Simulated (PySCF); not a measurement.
System: C4H14BN (B(NMe2Et)H3).

```json
{"atom": "B", "x (Å)": "0.4395", "y (Å)": "-0.0523", "z (Å)": "-1.6090"}
{"atom": "N", "x (Å)": "0.4144", "y (Å)": "-0.0686", "z (Å)": "0.0337"}
{"atom": "C", "x (Å)": "1.4559", "y (Å)": "-1.0022", "z (Å)": "0.4944"}
{"atom": "C", "x (Å)": "0.7207", "y (Å)": "1.2792", "z (Å)": "0.5383"}
{"atom": "C", "x (Å)": "-0.8926", "y (Å)": "-0.5537", "z (Å)": "0.5581"}
{"atom": "C", "x (Å)": "-2.1056", "y (Å)": "0.2530", "z (Å)": "0.1534"}
{"atom": "H", "x (Å)": "1.4638", "y (Å)": "-1.0604", "z (Å)": "1.5953"}
{"atom": "H", "x (Å)": "2.4298", "y (Å)": "-0.6582", "z (Å)": "0.1277"}
{"atom": "H", "x (Å)": "1.2550", "y (Å)": "-1.9932", "z (Å)": "0.0698"}
{"atom": "H", "x (Å)": "-0.0150", "y (Å)": "1.9916", "z (Å)": "0.1509"}
{"atom": "H", "x (Å)": "0.7174", "y (Å)": "1.2925", "z (Å)": "1.6408"}
{"atom": "H", "x (Å)": "1.7091", "y (Å)": "1.5738", "z (Å)": "0.1653"}
{"atom": "H", "x (Å)": "-0.9952", "y (Å)": "-1.5843", "z (Å)": "0.1898"}
{"atom": "H", "x (Å)": "-0.8103", "y (Å)": "-0.6000", "z (Å)": "1.6595"}
{"atom": "H", "x (Å)": "-2.9991", "y (Å)": "-0.2172", "z (Å)": "0.5898"}
{"atom": "H", "x (Å)": "-2.2188", "y (Å)": "0.2761", "z (Å)": "-0.9376"}
{"atom": "H", "x (Å)": "-2.0685", "y (Å)": "1.2882", "z (Å)": "0.5227"}
{"atom": "H", "x (Å)": "1.6054", "y (Å)": "0.1802", "z (Å)": "-1.9090"}
{"atom": "H", "x (Å)": "-0.3123", "y (Å)": "0.8390", "z (Å)": "-1.9780"}
{"atom": "H", "x (Å)": "0.0689", "y (Å)": "-1.1694", "z (Å)": "-1.9564"}
```

Geometry: PBE0-D3(BJ)/def2-SVP.

All numbers below come from PBE0/pcSseg-1, SCF density, gas phase, non-relativistic (PySCF).

### What will maps of the electron density and electron localisation function show?

C–N (1.47 Å): ρ is about 1.9 e/Å³ halfway; the ELF peaks at about 0.95 between the atoms: a shared electron pair.
C–C (1.51 Å): ρ is about 1.7 e/Å³ halfway; the ELF peaks at about 0.95 between the atoms; a covalent bond.
C–H (1.10 Å): ρ is about 2 e/Å³ halfway; the ELF climbs to about 1 towards the hydrogen, as it does in any bond to H: an ordinary covalent bond to hydrogen.

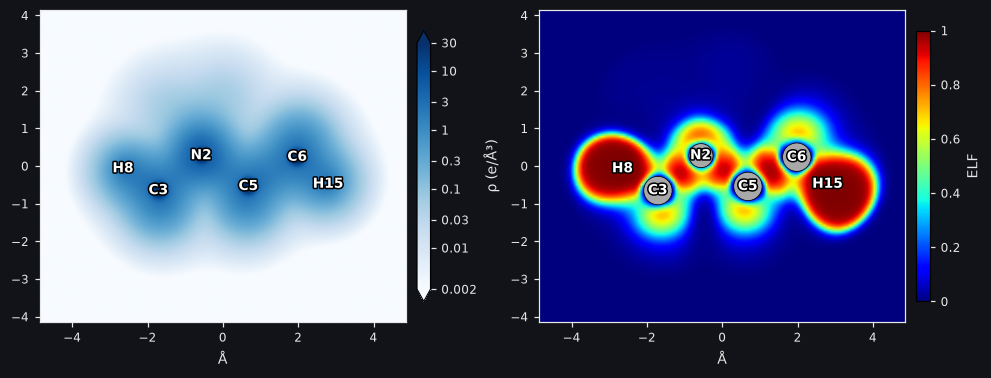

Computed electron density and electron localisation function on the plane of atoms C3, N2 and C5, in this order. Grey discs cover the atomic cores in the ELF map. 

Time and hardware: the PBE0/pcSseg-1 NMR shielding run behind this (20 atoms in its input) took 65 s on one thread of AMD EPYC, with a peak memory of 0.97 GiB. The host was shared with other jobs.
